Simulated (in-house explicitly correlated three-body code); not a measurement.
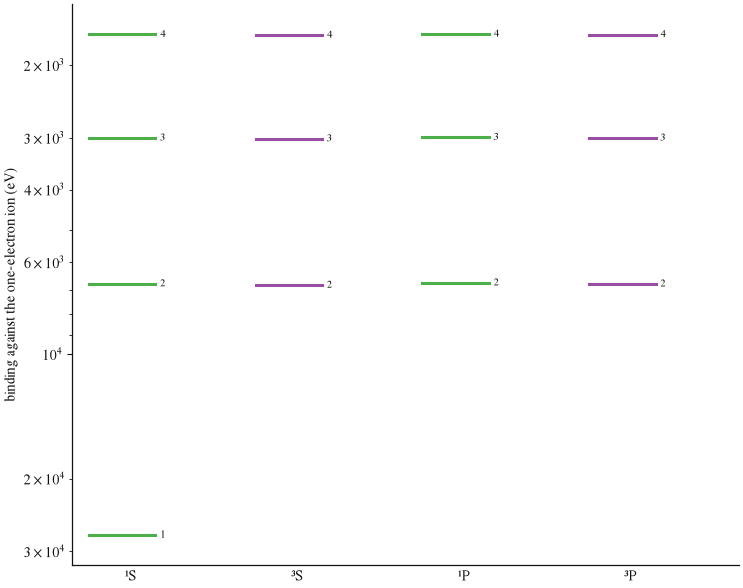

Two electrons around a point charge Z = 45.498. Computed variationally in 260 exponentially correlated functions with an in-house code, non-relativistic, converged to about 10⁻⁸ of the energy. The plot shows the bound S and P states that converged, by term and principal number n, on a logarithmic scale of binding.

Describe the level scheme.

Answer. The ground state is bound by 27.40 keV. The n = 2 states drawn run, from the deepest, 2 ³S (6810 eV), 2 ³P (6764 eV), 2 ¹S (6757 eV), 2 ¹P (6724 eV). Exchange puts 2 ³S below 2 ¹S by 52.5 eV and 2 ³P below 2 ¹P by 40.0 eV. Quantum defects n − (Z − 1)/√(2 E(binding)): 2 ³S 0.011, 2 ³P 0.004, 2 ¹S 0.003, 2 ¹P −0.002.

Cost: the run behind this took 21 s on one thread of AMD EPYC 9R14 (Zen 4). The host was shared with other jobs, which can slow a run.
